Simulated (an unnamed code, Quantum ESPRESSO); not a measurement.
# Band edges of F-CC-F chair, 1 layer under strain, part 2 of 2

Wanted: deformation of the bands of F-CC-F chair, 1 layer, driven from Python.

Quantum ESPRESSO 7.5; plane-wave DFT, PBE, GBRV ultrasoft pseudopotentials; geometry by the unnamed code with PAW datasets.

So far: Starting point; Geometry from the unnamed code.

## Step 3: Running the series

Under ESM bc1 levels count from the vacuum, or from the mean of the two vacuum levels where the sheet has a dipole, so band edges at unlike strains can be compared.

Level of this step: plane-wave DFT, PBE, GBRV ultrasoft pseudopotentials (Quantum ESPRESSO 7.5).

The input, run.py:

```python
import json
import numpy as np
from ase import Atoms
from ase.calculators.espresso import Espresso, EspressoProfile

profile = EspressoProfile(command='mpirun -n 2 pw.x -nk 2', pseudo_dir='../pseudo')
pseudopotentials = {'C': 'c_pbe_v1.2.uspp.F.UPF', 'F': 'f_pbe_v1.4.uspp.F.UPF'}
system = {'ecutwfc': 40, 'ecutrho': 200, 'occupations': 'smearing', 'smearing': 'fd', 'degauss': 0.002}


def calculator(name, kpts, **extra):
    data = dict(control=dict(tprnfor=True, verbosity='high', disk_io='none'),
                system=system | extra,
                electrons=dict(conv_thr=1e-09, mixing_beta=0.4, mixing_mode='plain',
                               electron_maxstep=100))
    return Espresso(profile=profile, directory=name, pseudopotentials=pseudopotentials, kpts=kpts, input_data=data)


def centre(atoms):
    z = atoms.positions[:, 2]
    atoms.positions[:, 2] -= (z.max() + z.min()) / 2  # ESM wants the slab about z = 0
    return atoms

sheet = Atoms(
    ['F', 'C', 'C', 'F'],
    scaled_positions=[
        [0.6666666667, 0.3333333333, 0.4109270663],
        [0.6666666667, 0.3333333333, 0.4864437990],
        [0.3333333333, 0.6666666667, 0.5135560407],
        [0.3333333333, 0.6666666667, 0.5890730940]],
    cell=[
        [2.605753026495, 0.000000000000, 0.000000000000],
        [-1.302876513248, 2.256648316933, 0.000000000000],
        [0.000000000000, 0.000000000000, 18.166666666700]],
    pbc=True)

rows = []
for strain in [-0.03, -0.015, 0.0, 0.015, 0.03]:
    atoms = sheet.copy()
    atoms.set_cell(sheet.cell.array * [[1 + strain], [1 + strain], [1]], scale_atoms=True)
    atoms = centre(atoms)
    atoms.calc = calculator(f's{strain:+.3f}', (18, 18, 1), assume_isolated='esm', esm_bc='bc1', nbnd=15)
    energy = atoms.get_potential_energy()
    levels = np.array([atoms.calc.get_eigenvalues(kpt=i) for i in range(len(atoms.calc.get_ibz_k_points()))])
    top, bottom = levels[:, 10].max(), levels[:, 11].min()
    direct = (levels[:, 11] - levels[:, 10]).min()
    rows.append([strain, energy, top, bottom, direct])
    print(f'strain {strain:+.3f}: E = {energy:.5f} eV, valence top {top:.3f}, conduction bottom {bottom:.3f}, '
          f'gap {bottom - top:.3f}, least direct gap {direct:.3f} eV')

x, energy, top, bottom, direct = np.array(rows).T
area = np.linalg.norm(np.cross(*sheet.cell[:2]))
stiffness = np.polyfit(x, energy, 2)[0] / area * 16.0218  # C11 + C12, heights clamped
print(f'valence and conduction edges move by {np.polyfit(x, top, 1)[0]:.2f} and {np.polyfit(x, bottom, 1)[0]:.2f} eV per unit biaxial strain')
print(f'C11 + C12 with clamped heights: {stiffness:.1f} N/m')
json.dump(dict(rows=rows, stiffness=stiffness), open('result.json', 'w'))
```

On the command line:

```
$ OMP_NUM_THREADS=1 python run.py
```

The program printed:

```text
strain -0.030: E = -1634.36110 eV, valence top -7.713, conduction bottom -4.655, gap 3.058, least direct gap 3.058 eV
strain -0.015: E = -1634.43360 eV, valence top -7.766, conduction bottom -4.640, gap 3.126, least direct gap 3.126 eV
strain +0.000: E = -1634.45676 eV, valence top -7.806, conduction bottom -4.633, gap 3.172, least direct gap 3.172 eV
strain +0.015: E = -1634.43683 eV, valence top -7.833, conduction bottom -4.637, gap 3.196, least direct gap 3.196 eV
strain +0.030: E = -1634.37942 eV, valence top -7.849, conduction bottom -4.651, gap 3.198, least direct gap 3.198 eV
valence and conduction edges move by -2.27 and 0.07 eV per unit biaxial strain
C11 + C12 with clamped heights: 262.0 N/m
```

The input that ASE wrote for the first run, and its log:

```
&CONTROL
   verbosity        = 'high'
   tprnfor          = .true.
   disk_io          = 'none'
   pseudo_dir       = '../pseudo'
/
&SYSTEM
   nbnd             = 15
   ecutwfc          = 40
   ecutrho          = 200
   occupations      = 'smearing'
   degauss          = 0.002
   smearing         = 'fd'
   assume_isolated  = 'esm'
   esm_bc           = 'bc1'
   ntyp             = 2
   nat              = 4
   ibrav            = 0
/
&ELECTRONS
   electron_maxstep = 100
   conv_thr         = 1e-09
   mixing_mode      = 'plain'
   mixing_beta      = 0.4
/
&IONS
/
&CELL
/
&FCP
/
&RISM
/
ATOMIC_SPECIES
F 18.998403163 f_pbe_v1.4.uspp.F.UPF
C 12.011 c_pbe_v1.2.uspp.F.UPF

K_POINTS automatic
18 18 1  0 0 0

CELL_PARAMETERS angstrom
2.52758043570015 0.00000000000000 0.00000000000000
-1.26379021785056 2.18894886742501 0.00000000000000
0.00000000000000 0.00000000000000 18.16666666670000

ATOMIC_POSITIONS angstrom
F 1.2637902180 0.7296496224 -1.6181597516  
C 1.2637902180 0.7296496224 -0.2462724409  
C -0.0000000001 1.4592992450 0.2462666167  
F -0.0000000001 1.4592992450 1.6181597516
```

```text
Program PWSCF v.7.5 starts
[citation notice left out]

     Parallel version (MPI & OpenMP), running on       2 processor cores
     Number of MPI processes:                 2
     Threads/MPI process:                     1

     MPI processes distributed on     1 nodes
[... 1 line left out ...]

Warning: card &CELL ignored
Warning: card &FCP ignored
Warning: card &RISM ignored

     Current dimensions of program PWSCF are:
     Max number of different atomic species (ntypx) = 10
     Max number of k-points (npk) =  40000
     Max angular momentum in pseudopotentials (lmaxx) =  4
     Message from routine setup:
     using ibrav=0 with symmetry is DISCOURAGED, use correct ibrav instead

     K-points division:     npool     =       2
     Subspace diagonalization in iterative solution of the eigenvalue problem:
     a serial algorithm will be used

     G-vector sticks info
     --------------------
     sticks:   dense  smooth     PW     G-vecs:    dense   smooth      PW
     Sum         313     253     85                32483    23287    4363

     Using Slab Decomposition

     bravais-lattice index     =            0
     lattice parameter (alat)  =       4.7764  a.u.
     unit-cell volume          =     678.2854 (a.u.)^3
     number of atoms/cell      =            4
     number of atomic types    =            2
     number of electrons       =        22.00
     number of Kohn-Sham states=           15
     kinetic-energy cutoff     =      40.0000  Ry
     charge density cutoff     =     200.0000  Ry
     scf convergence threshold =      1.0E-09
     mixing beta               =       0.4000
     number of iterations used =            8  plain     mixing
     Exchange-correlation= SLA  PW   PBE  PBE
                           (   1   4   3   4   0   0   0)

     Effective Screening Medium Method
     =================================
     Boundary Conditions: Vacuum-Slab-Vacuum
     total charge in unit cell        =   0.0000
     grid points for fit at edges     =        4

[... 10 lines left out ...]
     PseudoPot. # 1 for F  read from file:
     ../pseudo/f_pbe_v1.4.uspp.F.UPF
     Pseudo is Ultrasoft, Zval =  7.0
     Generated by new atomic code, or converted to UPF format
     Using radial grid of  799 points,  4 beta functions with:
                l(1) =   0
                l(2) =   0
                l(3) =   1
                l(4) =   1
     Q(r) pseudized with  8 coefficients,  rinner =    0.950   0.950   0.950

     PseudoPot. # 2 for C  read from file:
     ../pseudo/c_pbe_v1.2.uspp.F.UPF
     Pseudo is Ultrasoft + core correction, Zval =  4.0
     Generated by new atomic code, or converted to UPF format
     Using radial grid of  721 points,  4 beta functions with:
                l(1) =   0
                l(2) =   0
                l(3) =   1
                l(4) =   1
     Q(r) pseudized with  8 coefficients,  rinner =    1.100   1.100   1.100

[... 822 lines left out ...]
     estimated scf accuracy    <          8.8E-10 Ry
     smearing contrib. (-TS)   =       0.00000000 Ry
     internal energy E=F+TS    =    -120.12333600 Ry

     The total energy is F=E-TS. E is the sum of the following terms:
     one-electron contribution =     873.92193864 Ry
     hartree contribution      =    -434.37198240 Ry
     xc contribution           =     -25.98851168 Ry
     ewald contribution        =    -533.68478056 Ry

     convergence has been achieved in  18 iterations

     negative rho (up, down):  2.337E-04 0.000E+00

     Forces acting on atoms (cartesian axes, Ry/au):

     atom    1 type  1   force =     0.00000000    0.00000000   -0.01341539
     atom    2 type  2   force =    -0.00000000    0.00000000    0.00457656
     atom    3 type  2   force =     0.00000000   -0.00000000   -0.00457656
     atom    4 type  1   force =     0.00000000    0.00000000    0.01341539
     The non-local contrib.  to forces
     atom    1 type  1   force =     0.00000000    0.00000000    2.54774337
     atom    2 type  2   force =     0.00000000    0.00000000   -0.40075460
     atom    3 type  2   force =     0.00000000   -0.00000000    0.40075460
     atom    4 type  1   force =     0.00000000    0.00000000   -2.54774337
     The ionic contribution  to forces
     atom    1 type  1   force =    -0.00000000    0.00000000  -68.77627481
     atom    2 type  2   force =    -0.00000000    0.00000000   -3.16069077
     atom    3 type  2   force =     0.00000000   -0.00000000    3.16072667
     atom    4 type  1   force =     0.00000000   -0.00000000   68.77623891
     The local contribution  to forces
     atom    1 type  1   force =    -0.00000002    0.00000001   66.21517581
     atom    2 type  2   force =    -0.00000000    0.00000000    3.56260726
     atom    3 type  2   force =     0.00000000   -0.00000000   -3.56246189
     atom    4 type  1   force =     0.00000001   -0.00000001  -66.21517883
     The core correction contribution to forces
     atom    1 type  1   force =     0.00000000    0.00000000    0.00000000
     atom    2 type  2   force =     0.00000000   -0.00000000    0.00351129
     atom    3 type  2   force =    -0.00000000    0.00000000   -0.00351138
     atom    4 type  1   force =     0.00000000    0.00000000    0.00000000
     The Hubbard contrib.    to forces
     atom    1 type  1   force =     0.00000000    0.00000000    0.00000000
     atom    2 type  2   force =     0.00000000    0.00000000    0.00000000
     atom    3 type  2   force =     0.00000000    0.00000000    0.00000000
     atom    4 type  1   force =     0.00000000    0.00000000    0.00000000
     The SCF correction term to forces
     atom    1 type  1   force =     0.00000000   -0.00000000   -0.00007922
     atom    2 type  2   force =     0.00000000   -0.00000000   -0.00000603
     atom    3 type  2   force =    -0.00000000    0.00000000    0.00000603
     atom    4 type  1   force =    -0.00000000   -0.00000000    0.00007922

     Total force =     0.020046     Total SCF correction =     0.000112
     Message from routine punch:
     Nothing written, as per user request (disk_io='none')

[... 1 line left out ...]

[... 1 line left out ...]

[... 1 line left out ...]

[... 3 lines left out ...]

[... 1 line left out ...]

[... 2 lines left out ...]

[... 1 line left out ...]

[... 1 line left out ...]

=------------------------------------------------------------------------------=
   JOB DONE.
=------------------------------------------------------------------------------=
```

This step gave:

```
biaxial stiffness : 262.0 N/m
```

The band edge from the vacuum level by biaxial strain:

```csv
biaxial strain (%),valence top (eV),conduction bottom (eV)
-3.00,-7.71,-4.65
-1.50,-7.77,-4.64
0.00,-7.81,-4.63
1.50,-7.83,-4.64
3.00,-7.85,-4.65
```

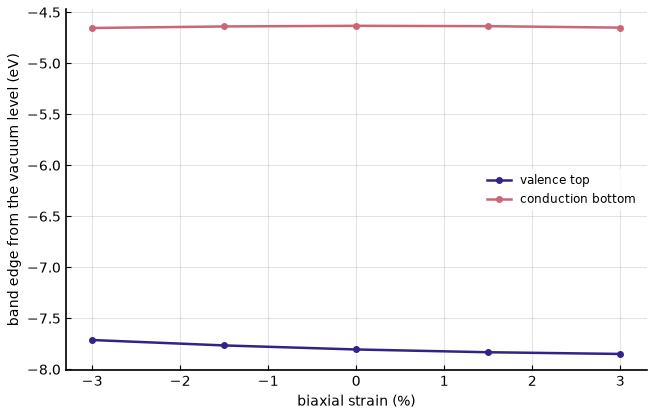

Band edge from the vacuum level, plotted against biaxial strain.

Gap against biaxial strain:

```csv
biaxial strain (%),on the mesh (eV),least direct (eV)
-3.00,3.06,3.06
-1.50,3.13,3.13
0.00,3.17,3.17
1.50,3.20,3.20
3.00,3.20,3.20
```

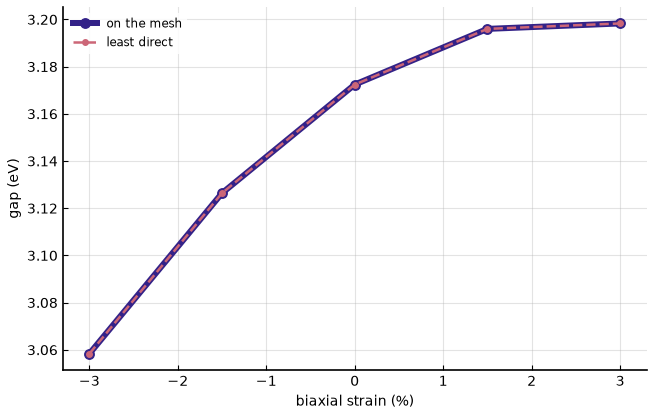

Gap against biaxial strain.

Energy over the lowest against biaxial strain:

```csv
biaxial strain (%),energy over the lowest (meV)
-3.00,95.7
-1.50,23.2
0.00,0
1.50,19.9
3.00,77.3
```

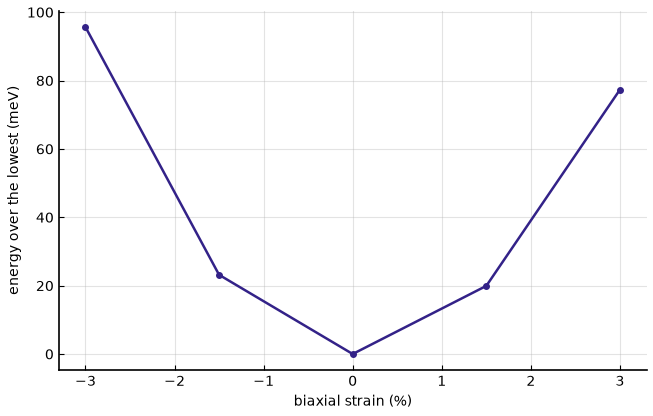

Energy over the lowest against biaxial strain.

## Step 4: The script: LDA, GBRV ultrasoft

Level of this step: plane-wave DFT, LDA, GBRV ultrasoft pseudopotentials (Quantum ESPRESSO 7.5).

run.py is the input of step 3 with these lines changed:

```diff
@@ -6,3 +6,3 @@
 profile = EspressoProfile(command='mpirun -n 2 pw.x -nk 2', pseudo_dir='../pseudo')
-pseudopotentials = {'C': 'c_pbe_v1.2.uspp.F.UPF', 'F': 'f_pbe_v1.4.uspp.F.UPF'}
+pseudopotentials = {'C': 'c_lda_v1.2.uspp.F.UPF', 'F': 'f_lda_v1.4.uspp.F.UPF'}
 system = {'ecutwfc': 40, 'ecutrho': 200, 'occupations': 'smearing', 'smearing': 'fd', 'degauss': 0.002}
```

On the command line:

```
$ OMP_NUM_THREADS=1 python run.py
```

The program printed:

```text
strain -0.030: E = -1634.06508 eV, valence top -8.058, conduction bottom -5.152, gap 2.906, least direct gap 2.906 eV
strain -0.015: E = -1634.07338 eV, valence top -8.106, conduction bottom -5.139, gap 2.967, least direct gap 2.967 eV
strain +0.000: E = -1634.03540 eV, valence top -8.140, conduction bottom -5.133, gap 3.008, least direct gap 3.008 eV
strain +0.015: E = -1633.95735 eV, valence top -8.163, conduction bottom -5.135, gap 3.028, least direct gap 3.028 eV
strain +0.030: E = -1633.84454 eV, valence top -8.175, conduction bottom -5.147, gap 3.028, least direct gap 3.028 eV
valence and conduction edges move by -1.95 and 0.08 eV per unit biaxial strain
C11 + C12 with clamped heights: 244.2 N/m
```

Numbers from this step:

| Property | Result |
| --- | --- |
| biaxial stiffness | 244.2 N/m |

Table of band edge from the vacuum level by biaxial strain:

```csv
biaxial strain (%),valence top (eV),conduction bottom (eV)
-3.00,-8.06,-5.15
-1.50,-8.11,-5.14
0.00,-8.14,-5.13
1.50,-8.16,-5.14
3.00,-8.18,-5.15
```

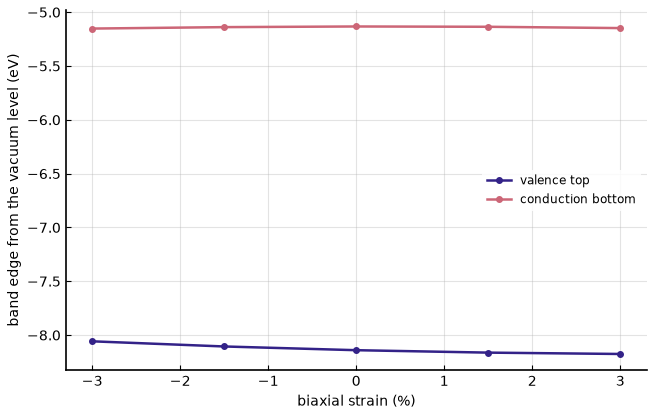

Band edge from the vacuum level, plotted against biaxial strain.

The gap by biaxial strain:

```csv
biaxial strain (%),on the mesh (eV),least direct (eV)
-3.00,2.91,2.91
-1.50,2.97,2.97
0.00,3.01,3.01
1.50,3.03,3.03
3.00,3.03,3.03
```

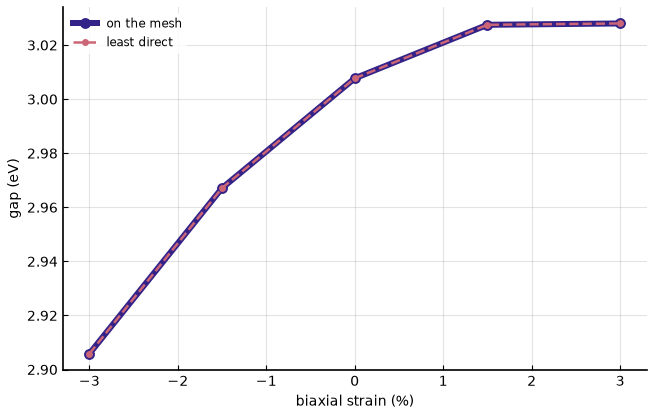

Gap against biaxial strain.

The energy over the lowest by biaxial strain:

```csv
biaxial strain (%),energy over the lowest (meV)
-3.00,8.30
-1.50,0
0.00,38.0
1.50,116
3.00,229
```

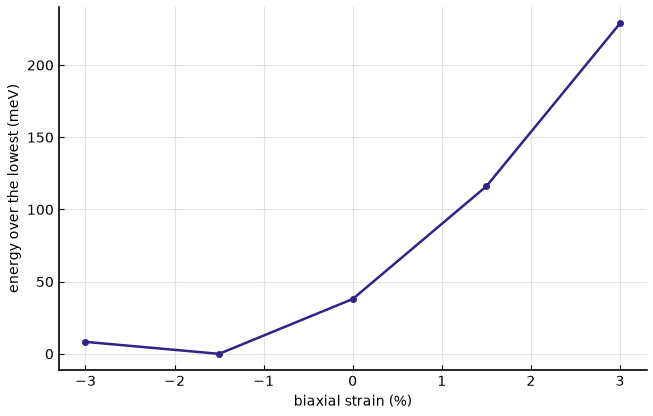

Energy over the lowest against biaxial strain.

## Step 5: By hand

Under equal strain ε in the plane, E = A (C11 + C12) ε². From the points at ±1.5 %: d²E/dε² = (23.16 + 19.93 − 2 × 0.00) meV / 0.015² = 192 eV, and 192/(2 × 5.880 Å²) × 16.02 = 261 N/m.

## Step 6: Results

```
C11 + C12, heights clamped, PBE, GBRV ultrasoft                             : 262 N/m
gap on the mesh at zero strain, PBE, GBRV ultrasoft                         : 3.17 eV
valence top below the vacuum at zero strain, PBE, GBRV ultrasoft            : 7.81 eV
shift of the valence top per unit biaxial strain, PBE, GBRV ultrasoft       : -2.3 eV
shift of the conduction bottom per unit biaxial strain, PBE, GBRV ultrasoft : 0.1 eV
C11 + C12, heights clamped, LDA, GBRV ultrasoft                             : 244 N/m
gap on the mesh at zero strain, LDA, GBRV ultrasoft                         : 3.01 eV
valence top below the vacuum at zero strain, LDA, GBRV ultrasoft            : 8.14 eV
shift of the valence top per unit biaxial strain, LDA, GBRV ultrasoft       : -2.0 eV
shift of the conduction bottom per unit biaxial strain, LDA, GBRV ultrasoft : 0.1 eV
```

What this shows: The sheet's biaxial stiffness comes to 262 N/m and its gap at zero strain to 3.17 eV (PBE, GBRV ultrasoft). From −3 % to +3 % the gap on the mesh goes from 3.06 to 3.20 eV; it is direct at every strain. Heights are clamped under strain, which makes a sheet with several atomic planes too stiff. Zero strain is the PBE cell; under LDA the energy is lowest near -2.1 %, so its stiffness is taken away from its own minimum. Semilocal gaps are too small.

[Logs are printed without paths, hosts, clocks, repeated set-up lines and the standing remarks that a program may print on its own settings, such as how far it seeks lower states.]

[Hosts, paths, dates, database ids (printed as entryN), source tags and the programs' standing remarks are cut or masked in the printed files.]

[Maps of the electrostatic potential energy from the unnamed code leave out the sawtooth potential of an applied field or a dipole correction, so their vacuum need not be flat; planar profiles and work functions include it.]
